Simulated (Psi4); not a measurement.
# Geometry relaxation, with input and output: C₂H₆ (part 1 of 4)

- system: C₂H₆, SMILES CC
- method: PBE/6-31G*, RKS (Psi4 1.11)

The geometry comes from this level: PBE0-D4/def2-TZVP.

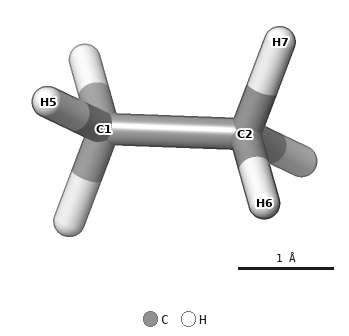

Figure 1. The starting structure (stick view, seen at a tilt; atoms are numbered from 1 in the order of the input). Bond lengths as drawn: C–C 1.52 Å and C–H 1.09 Å.

## Input (calc.in)
```
memory 1.6 GB

molecule {
  0 1
  C     -0.326800     0.132200    -0.672500
  C      0.326800    -0.132200     0.672500
  H      0.070500    -0.529600    -1.445900
  H     -1.407100    -0.025700    -0.629000
  H     -0.158600     1.160200    -1.002400
  H     -0.070400     0.529600     1.445900
  H      1.407100     0.025600     0.628900
  H      0.158500    -1.160100     1.002500
  symmetry c1
}

set {
  basis 6-31G*
  geom_maxiter 60
}

energy_value, wavefunction = opt("pbe", return_wfn=True)
```

Run on 1 thread of Intel Xeon (Granite Rapids), 128 GiB of memory available, shared host.

Launched with:
```bash
psi4 -i calc.in -o calc.out -n 1
```

## What the program printed
```
Psi4 1.11 release

gradient() will perform analytic gradient computation.

   => Loading Basis Set <=

    Name: 6-31G*
    Role: ORBITAL
    Keyword: BASIS

         ---------------------------------------------------------
                                   SCF
                              RKS Reference
                        1 Threads,   1525 MiB Core
         ---------------------------------------------------------

  ==> Geometry <==

    Molecular point group: c1
    Full point group: C1

    Geometry (in Angstrom), charge = 0, multiplicity = 1:

       Center              X                  Y                   Z               Mass
    ------------   -----------------  -----------------  -----------------  -----------------
         C           -0.326800000000     0.132200000000    -0.672500000000    12.000000000000
         C            0.326800000000    -0.132200000000     0.672500000000    12.000000000000
         H            0.070500000000    -0.529600000000    -1.445900000000     1.007825032230
         H           -1.407100000000    -0.025700000000    -0.629000000000     1.007825032230
         H           -0.158600000000     1.160200000000    -1.002400000000     1.007825032230
         H           -0.070400000000     0.529600000000     1.445900000000     1.007825032230
         H            1.407100000000     0.025600000000     0.628900000000     1.007825032230
         H            0.158500000000    -1.160100000000     1.002500000000     1.007825032230

  Running in c1 symmetry.

  Rotational constants: A =      2.69399  B =      0.67226  C =      0.67226 [cm^-1]
  Rotational constants: A =  80763.73058  B =  20153.97802  C =  20153.79285 [MHz]
  Nuclear repulsion =   42.328529513041303

  Charge       = 0
  Multiplicity = 1
  Electrons    = 18
  Nalpha       = 9
  Nbeta        = 9

  ==> Algorithm <==

  SCF Algorithm Type is DF.
  DIIS enabled.
  MOM disabled.
  Fractional occupation disabled.
  Guess Type is SAD.
  Energy threshold   = 1.00e-08
  Density threshold  = 1.00e-08
  Integral threshold = 1.00e-12

  ==> Primary Basis <==

  Basis Set: 6-31G*
    Blend: 6-31G*
    Number of shells: 24
    Number of basis functions: 42
    Number of Cartesian functions: 42
    Spherical Harmonics?: false
    Max angular momentum: 2

  ==> DFT Potential <==

   => LibXC <=

    Version 7.1.2

   => Composite Functional: PBE <=

    PBE GGA Exchange-Correlation Functional

    Deriv               =              1
    GGA                 =           TRUE
    Meta                =          FALSE

    Exchange Hybrid     =          FALSE
    MP2 Hybrid          =          FALSE

   => Exchange Functionals <=

    1.0000     XC_GGA_X_PBE

   => Correlation Functionals <=

    1.0000     XC_GGA_C_PBE

   => LibXC Density Thresholds  <==

    XC_GGA_C_PBE:  1.00E-12
    XC_GGA_X_PBE:  1.00E-15

   => Molecular Quadrature <=

    Radial Scheme          =       TREUTLER
    Pruning Scheme         =           NONE
    Nuclear Scheme         =       TREUTLER

    Blocking Scheme        =         OCTREE
    BS radius alpha        =              1
    Pruning alpha          =              1
    Radial Points          =             75
    Spherical Points       =            302
    Total Points           =         172584
    Total Blocks           =           1358
    Max Points             =            256
    Max Functions          =             42
    Weights Tolerance      =       1.00E-15

   => Loading Basis Set <=

    Name: (6-31G* AUX)
    Role: JKFIT
    Keyword: DF_BASIS_SCF

  ==> Integral Setup <==

  DFHelper Memory: AOs need 0.005 GiB; user supplied 0.913 GiB.
  SCF_SUBTYPE=INCORE selected. In-core MEM_DF algorithm will be used.
  Using in-core AOs.

  ==> MemDFJK: Density-Fitted J/K Matrices <==

    J tasked:                   Yes
    K tasked:                    No
    wK tasked:                   No
    Memory [MiB]:               935
    Algorithm:                 Core
    Schwarz Cutoff:           1E-12
    Mask sparsity (%):       0.0000
    Fitting Condition:        1E-10

   => Auxiliary Basis Set <=

  Basis Set: (6-31G* AUX)
    Blend: CC-PVDZ-JKFIT
    Number of shells: 102
    Number of basis functions: 312
    Number of Cartesian functions: 312
    Spherical Harmonics?: false
    Max angular momentum: 3

  Cached 100.0% of DFT collocation blocks in 0.204 [GiB].

  Minimum eigenvalue in the overlap matrix is 8.2445888164E-03.
  Reciprocal condition number of the overlap matrix is 1.2688230498E-03.
    Using symmetric orthogonalization.

  ==> Pre-Iterations <==

  SCF Guess: Superposition of Atomic Densities via on-the-fly atomic UHF (no occupation information).

   -------------------------
    Irrep   Nso     Nmo
   -------------------------
     A         42      42
   -------------------------
    Total      42      42
   -------------------------

  ==> Iterations <==

                           Total Energy        Delta E     RMS |[F,P]|

   @DF-RKS iter SAD:   -79.22368305482117   -7.92237e+01   0.00000e+00
   @DF-RKS iter   1:   -79.36279294801597   -1.39110e-01   1.89963e-02 ADIIS/DIIS
   @DF-RKS iter   2:   -79.00251957649679    3.60273e-01   2.58350e-02 ADIIS/DIIS
   @DF-RKS iter   3:   -79.69781231182033   -6.95293e-01   7.37150e-04 ADIIS/DIIS
   @DF-RKS iter   4:   -79.69819411043643   -3.81799e-04   2.03175e-04 ADIIS/DIIS
   @DF-RKS iter   5:   -79.69822928841646   -3.51780e-05   2.79541e-05 DIIS
   @DF-RKS iter   6:   -79.69823004665250   -7.58236e-07   9.96235e-07 DIIS
   @DF-RKS iter   7:   -79.69823004735177   -6.99274e-10   3.62590e-07 DIIS
   @DF-RKS iter   8:   -79.69823004746168   -1.09907e-10   5.17126e-08 DIIS
   @DF-RKS iter   9:   -79.69823004746405   -2.37321e-12   1.85649e-09 DIIS
  Energy and wave function converged.

  ==> Post-Iterations <==

   Electrons on quadrature grid:
      Ntotal   =   18.0000014727 ; deviation = 1.473e-06

    Orbital Energies [Eh]
    ---------------------

    Doubly Occupied:

       1A     -9.880423     2A     -9.880297     3A     -0.676497
       4A     -0.546809     5A     -0.380538     6A     -0.380524
       7A     -0.318905     8A     -0.292023     9A     -0.292005

    Virtual:

      10A      0.084215    11A      0.135259    12A      0.137976
      13A      0.137984    14A      0.166013    15A      0.166034
      16A      0.212702    17A      0.476722    18A      0.511884
      19A      0.511908    20A      0.598950    21A      0.598993
      22A      0.629324    23A      0.837634    24A      0.837648
      25A      0.858559    26A      0.874018    27A      0.874053
      28A      0.933858    29A      1.027375    30A      1.397268
      31A      1.456726    32A      1.456782    33A      1.872648
      34A      1.910253    35A      1.910350    36A      2.201320
      37A      2.201382    38A      2.262777    39A      2.262867
      40A      2.514860    41A      4.069344    42A      4.283463

    Final Occupation by Irrep:
              A
    DOCC [     9 ]
    NA   [     9 ]
    NB   [     9 ]

  @DF-RKS Final Energy:   -79.69823004746405

   => Energetics <=

    Nuclear Repulsion Energy =             42.3285295130413033
    One-Electron Energy =                -189.4947708225665792
    Two-Electron Energy =                  80.4219047034696075
    DFT Exchange-Correlation Energy =     -12.9538934414083879
    Empirical Dispersion Energy =           0.0000000000000000
    VV10 Nonlocal Energy =                  0.0000000000000000
    Total Energy =                        -79.6982300474640510

Computation Completed

Properties will be evaluated at   0.000000,   0.000000,   0.000000 [a0]

Properties computed using the SCF density matrix

 Multipole Moments:

 ------------------------------------------------------------------------------------
     Multipole            Electronic (a.u.)      Nuclear  (a.u.)        Total (a.u.)
 ------------------------------------------------------------------------------------

 L = 1.  Multiply by 2.5417464519 to convert [e a0] to [Debye]
 Dipole X            :         -0.0000049            0.0000000           -0.0000049
 Dipole Y            :         -0.0000105           -0.0000000           -0.0000105
 Dipole Z            :          0.0000215            0.0000000            0.0000215
 Magnitude           :                                                    0.0000244

 ------------------------------------------------------------------------------------

	total time  =          3 seconds =       0.05 minutes

         ------------------------------------------------------------
                                   SCF GRAD
         ------------------------------------------------------------

  ==> Geometry <==

    Molecular point group: c1
    Full point group: C1

    Geometry (in Angstrom), charge = 0, multiplicity = 1:

       Center              X                  Y                   Z               Mass
    ------------   -----------------  -----------------  -----------------  -----------------
         C           -0.326800000000     0.132200000000    -0.672500000000    12.000000000000
         C            0.326800000000    -0.132200000000     0.672500000000    12.000000000000
         H            0.070500000000    -0.529600000000    -1.445900000000     1.007825032230
         H           -1.407100000000    -0.025700000000    -0.629000000000     1.007825032230
         H           -0.158600000000     1.160200000000    -1.002400000000     1.007825032230
         H           -0.070400000000     0.529600000000     1.445900000000     1.007825032230
         H            1.407100000000     0.025600000000     0.628900000000     1.007825032230
         H            0.158500000000    -1.160100000000     1.002500000000     1.007825032230

  Nuclear repulsion =   42.328529513041303

  ==> Basis Set <==

  Basis Set: 6-31G*
    Blend: 6-31G*
    Number of shells: 24
    Number of basis functions: 42
    Number of Cartesian functions: 42
    Spherical Harmonics?: false
    Max angular momentum: 2

  ==> DFJKGrad: Density-Fitted SCF Gradients <==

    Gradient:                    1
    J tasked:                  Yes
    K tasked:                   No
    wK tasked:                  No
    Integrals threads:           1
    Memory [MiB]:             1144
    Schwarz Cutoff:          1E-12
    Fitting Condition:       1E-10

   => Auxiliary Basis Set <=

  Basis Set: (6-31G* AUX)
    Blend: CC-PVDZ-JKFIT
    Number of shells: 102
    Number of basis functions: 312
    Number of Cartesian functions: 312
    Spherical Harmonics?: false
    Max angular momentum: 3

   => Molecular Quadrature <=

    Radial Scheme          =       TREUTLER
    Pruning Scheme         =           NONE
    Nuclear Scheme         =       TREUTLER

    Blocking Scheme        =         OCTREE
    BS radius alpha        =              1
    Pruning alpha          =              1
    Radial Points          =             75
    Spherical Points       =            302
    Total Points           =         172584
    Total Blocks           =           1358
    Max Points             =            256
    Max Functions          =             42
    Weights Tolerance      =       1.00E-15

  -Total Gradient:
     Atom            X                  Y                   Z
    ------   -----------------  -----------------  -----------------
       1       -0.000370788297     0.000145988998    -0.000665338609
       2        0.000370437751    -0.000156793974     0.000683128440
       3       -0.002491217832     0.004296479905     0.005319409498
       4        0.007234920216     0.000993502229    -0.000056010304
       5       -0.000988707532    -0.006813537708     0.002414155112
       6        0.002497406955    -0.004320606800    -0.005330981838
       7       -0.007241219338    -0.000993456103     0.000050699678
       8        0.000989167767     0.006848420379    -0.002415061695

	total time  =          1 seconds =       0.02 minutes

    			-----------------------------------------

    			 OPTKING 3.0: for geometry optimizations

    			        with contributions from

    			-----------------------------------------

	                            ===> Fragment 1 <==

	 Z (Atomic Numbers)          Masses                          Geom
	       6.000000            12.000000         -0.61756250  0.24982179 -1.27084082
	       6.000000            12.000000          0.61756250 -0.24982179  1.27084082
	       1.000000             1.007825          0.13322569 -1.00079896 -2.73235500
	       1.000000             1.007825         -2.65903363 -0.04856596 -1.18863773
	       1.000000             1.007825         -0.29971056  2.19246025 -1.89426147
	       1.000000             1.007825         -0.13303672  1.00079896  2.73235500
	       1.000000             1.007825          2.65903363  0.04837699  1.18844876
	       1.000000             1.007825          0.29952159 -2.19227128  1.89445044

	 - Coordinate -           - BOHR/RAD -       - ANG/DEG -
	 R(1,2)           =         2.869725           1.518593
	 R(1,3)           =         2.064887           1.092691
	 R(1,4)           =         2.064800           1.092645
	 R(1,5)           =         2.064831           1.092662
	 R(2,6)           =         2.064818           1.092655
	 R(2,7)           =         2.064780           1.092634
	 R(2,8)           =         2.064739           1.092613
	 B(1,2,6)         =         1.944422         111.407186
	 B(1,2,7)         =         1.944486         111.410819
	 B(1,2,8)         =         1.944432         111.407775
	 B(2,1,3)         =         1.944367         111.404015
	 B(2,1,4)         =         1.944552         111.414612
	 B(2,1,5)         =         1.944387         111.405195
	 B(3,1,4)         =         1.875639         107.466198
	 B(3,1,5)         =         1.875645         107.466527
	 B(4,1,5)         =         1.875674         107.468219
	 B(6,2,7)         =         1.875684         107.468756
	 B(6,2,8)         =         1.875523         107.459554
	 B(7,2,8)         =         1.875715         107.470540
	 D(3,1,2,6)       =         3.141523         179.996009
	 D(3,1,2,7)       =         1.047063          59.992312
	 D(3,1,2,8)       =        -1.047443         -60.014053
	 D(4,1,2,6)       =        -1.047252         -60.003122
	 D(4,1,2,7)       =         3.141474         179.993180
	 D(4,1,2,8)       =         1.046967          59.986815
	 D(5,1,2,6)       =         1.047217          60.001117
	 D(5,1,2,7)       =        -1.047243         -60.002581
	 D(5,1,2,8)       =         3.141437         179.991054
```

The Psi4 run behind this (8 atoms in its input) took 9.3 s on one thread of Intel Xeon 6975P-C (Granite Rapids). The machine was shared with other jobs, which can slow a run.
